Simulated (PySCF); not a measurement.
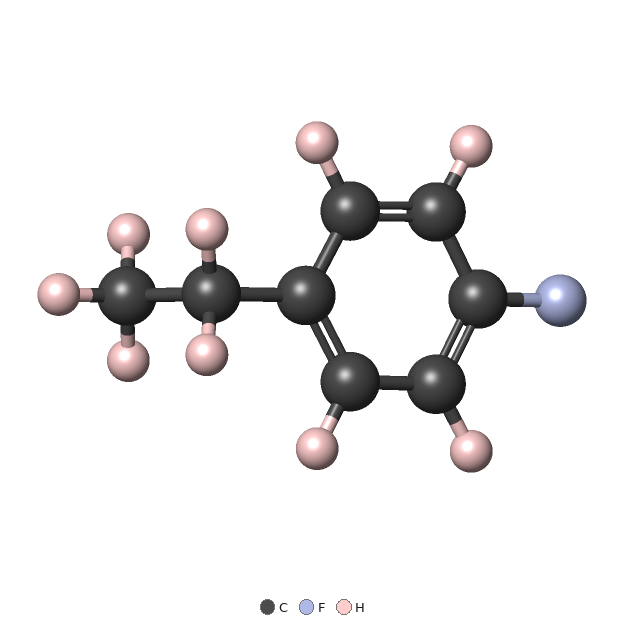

Source: calculation with PySCF.

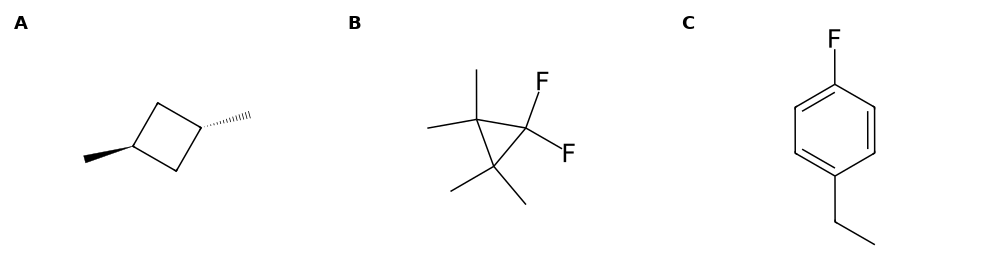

Which structural formula matches the 3D model?

Answer. C, `CCc1ccc(F)cc1`.

Cost: 3 timed runs behind this (inputs of 18 to 21 atoms) took 69 s to 2.7 min of wall time each, on one thread (processor not recorded).
